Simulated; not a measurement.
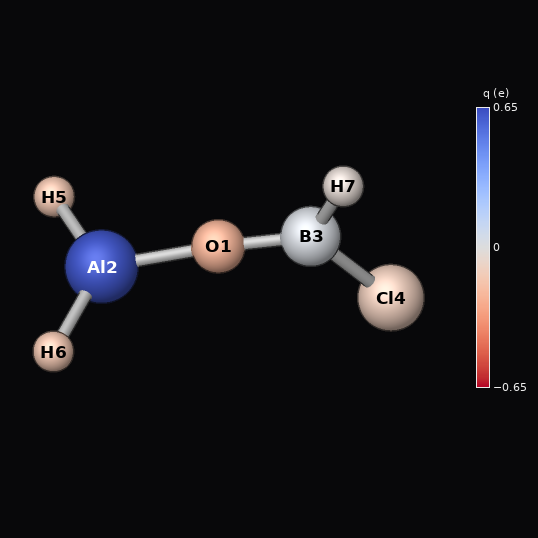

Atoms are coloured by their Mulliken charges. The geometry was computed by an optimisation with PBE-D4/def2-SVP. No frequency run is at hand to confirm it as a minimum. Properties computed with RKS PBE-D4/def2-SVP.

Which atom carries the highest charge (most positive or least negative)?

Answer. Al2 (0.61 e).

And the lowest?

Answer. O1 (−0.22 e).

Give the Mulliken charges atom by atom.

```csv
atom,value (e)
O1,−0.22
Al2,0.61
B3,0.02
Cl4,−0.10
H5,−0.14
H6,−0.14
H7,−0.03
```

Mulliken values depend strongly on the basis set and can even reverse the polarity of a bond.

The run behind this (7 atoms in its input) took 45 s on 2 threads of Arm Neoverse V1. The host was shared, so the time is rough. The program was a development build.
